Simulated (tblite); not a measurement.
**BH2F2 (charge −1): property calculation**

BH2F2, charge −1, computed with GFN2-xTB, R-SCC (tblite 0.8.0).

The geometry comes from this level: GFN2-xTB.

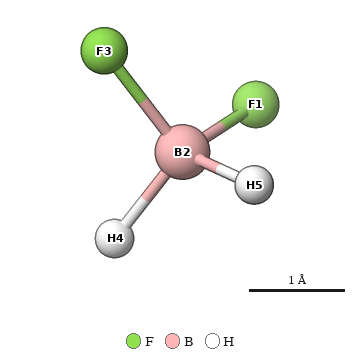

The structure (ball-and-stick view, seen at a tilt; atoms are numbered from 1 in the order of the input).

## Key numbers

- outcome: converged
- total energy: −12.039195 hartree
- basis functions: 14
- largest force: 0.019 eV/Å
- HOMO: −4.70 eV
- LUMO: 12.03 eV
- hardware: 1 thread of Arm Neoverse V1, 24 GiB of memory available, shared host
- peak memory: 0.041 GiB

## The input (job.py)
```python
import json
import numpy as np
from tblite.interface import Calculator

symbols = ["F", "B", "F", "H", "H"]
numbers = np.array([9, 5, 9, 1, 1])
positions = np.array([
    [-1.176970, 0.624500, 0.383180],
    [0.033530, 0.014270, -0.056090],
    [0.407580, -0.947330, 0.926670],
    [-0.171950, -0.560090, -1.118950],
    [0.907810, 0.868650, -0.134810],
]) / 0.52917721

calculator = Calculator("GFN2-xTB", numbers, positions, charge=-1, uhf=0)
calculator.add("bond-orders")
calculator.add("molecular-multipoles")
res = calculator.singlepoint()

thr = 0.2
print(f"Energy: {res.get('energy') * 2625.4996:.8f} kJ/mol")
eps = np.atleast_2d(res.get("orbital-energies")) * 27.211386
occ = np.atleast_2d(res.get("orbital-occupations"))
filled = occ.sum(axis=0) if eps.shape[0] == 1 else occ[0]
homo = np.nonzero(filled > 0.5)[0].max()
print(f"HOMO {eps[0, homo]:.4f} eV")
if homo + 1 < eps.shape[1]:
    print(f"LUMO {eps[0, homo + 1]:.4f} eV, gap {eps[0, homo + 1] - eps[0, homo]:.4f} eV")
mu = res.get("dipole") * 2.541746
print(f"dipole: {np.linalg.norm(mu):.4f} D, components " + " ".join(f"{c:.4f}" for c in mu))
q = res.get("charges")
print("atom     charge    atomic energy/Eh")
for i, (s, e) in enumerate(zip(symbols, res.get("energies"))):
    print(f"{s:<2}{i + 1:<3} {q[i]:9.4f} {e:14.6f}")
bo = res.get("bond-orders")
bo = bo[..., 0] if bo.ndim == 3 else bo
print("Bond orders above {}:".format(thr))
for i in range(len(symbols)):
    for k in range(i):
        if bo[i, k] > thr:
            print(f"  {symbols[k]}{k + 1}-{symbols[i]}{i + 1}  {bo[i, k]:.3f}")
print("traceless quadrupole (xx xy yy xz yz zz, e bohr^2):", np.round(res.get("quadrupole"), 4))
out = {k: np.asarray(res.get(k)).tolist() for k in ("energy", "gradient", "charges", "dipole", "orbital-energies", "orbital-occupations", "bond-orders", "energies", "quadrupole")}
out.update(symbols=symbols, positions=(positions * 0.529177210903).tolist())
json.dump(out, open("results.json", "w"))
```

Launch command:
```bash
python job.py
```

## What the program printed
```
------------------------------------------------------------
  cycle        total energy    energy error   density error
------------------------------------------------------------
      1     -11.76902912279  -1.1795687E+01   3.2387593E-01
      2     -12.03086034313  -2.6183122E-01   2.0096689E-01
      3     -12.03582872853  -4.9683854E-03   9.0994796E-02
      4     -12.03727739284  -1.4486643E-03   1.8938102E-02
      5     -12.03916230158  -1.8849087E-03   7.5035158E-03
      6     -12.03911841222   4.3889358E-05   3.9146715E-03
      7     -12.03915160685  -3.3194632E-05   2.5733572E-03
      8     -12.03919410823  -4.2501379E-05   3.2681708E-04
      9     -12.03919447456  -3.6633520E-07   1.2231277E-04
     10     -12.03919453478  -6.0211782E-08   6.6567015E-06
------------------------------------------------------------

 total:                                   0.001 sec
Energy: -31608.90043538 kJ/mol
HOMO -4.7043 eV
LUMO 12.0251 eV, gap 16.7294 eV
dipole: 1.7789 D, components 0.8845 0.3728 -1.4977
atom     charge    atomic energy/Eh
F 1     -0.4711      -4.802521
B 2      0.4647      -1.383286
F 3     -0.4710      -4.802509
H 4     -0.2614      -0.525426
H 5     -0.2612      -0.525452
Bond orders above 0.2:
  F1-B2  0.782
  B2-F3  0.782
  B2-H4  0.898
  B2-H5  0.898
traceless quadrupole (xx xy yy xz yz zz, e bohr^2): [-0.5341  5.0262  0.0196  0.4795  2.9459  0.5145]
```

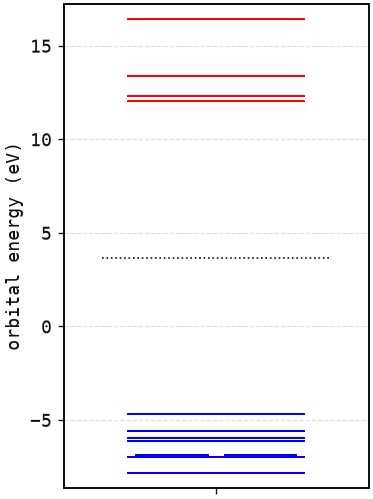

Orbital energies near the frontier; the dotted line parts filled from empty levels, and levels within 0.02 eV of each other stand side by side. Highest filled −4.70 eV, lowest empty 12.03 eV, 16.73 eV apart.

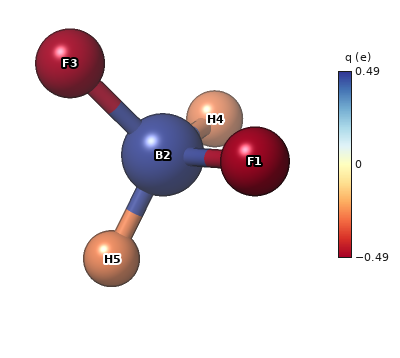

Mulliken charges, as the colour of each atom (ball-and-stick view, seen at an oblique angle; atoms are numbered from 1 in the order of the input). By element: F −0.47, B +0.46 and H −0.26 e.

Time and hardware: the tblite run behind this (5 atoms in its input) took 0.14 s on one thread of Arm Neoverse V1. The machine was shared with other jobs, which can slow a run.
